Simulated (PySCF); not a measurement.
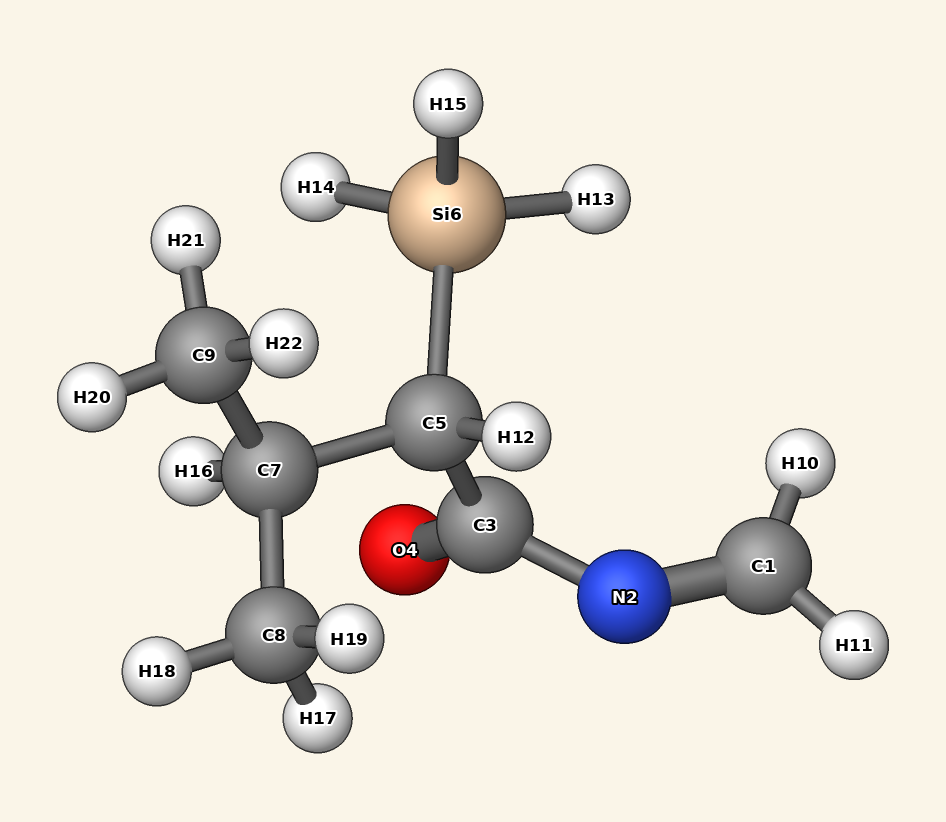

The thickness of each stick grows with its Mayer bond order. The geometry was computed by an optimisation with GFN2-xTB. No frequency run is at hand to confirm it as a minimum. Computed with PBE0/pcSseg-1 (PySCF 2.14.0).

Question. Which bond between heavy atoms has the lowest Mayer bond order?

Answer. C5–Si6, 0.83, at 1.918 Å.

List the Mayer bond orders of C1–N2, N2–C3, C3–O4, C3–C5, C5–Si6, C5–C7, C7–C8, C7–C9 (bonds between heavy atoms, one of each equivalent set).

```
  bond  Mayer order  length (Å)
 C1–N2         1.95       1.246
 N2–C3         1.03       1.361
 C3–O4         1.94       1.211
 C3–C5         0.94       1.508
C5–Si6         0.83       1.918
 C5–C7         0.97       1.535
 C7–C8         1.04       1.529
 C7–C9         1.04       1.525
```

The geometry is semi-empirical. Around Si such bond lengths and angles can be off by a tenth of an ångström or more and by several degrees, and values that hang on the shape move with them.

The PBE0/pcSseg-1 NMR shielding run behind this (22 atoms in its input) took 59 s of wall time on one thread of Arm Neoverse V1, with a peak memory of 1.1 GiB. The host was shared with other jobs, which can slow a run.
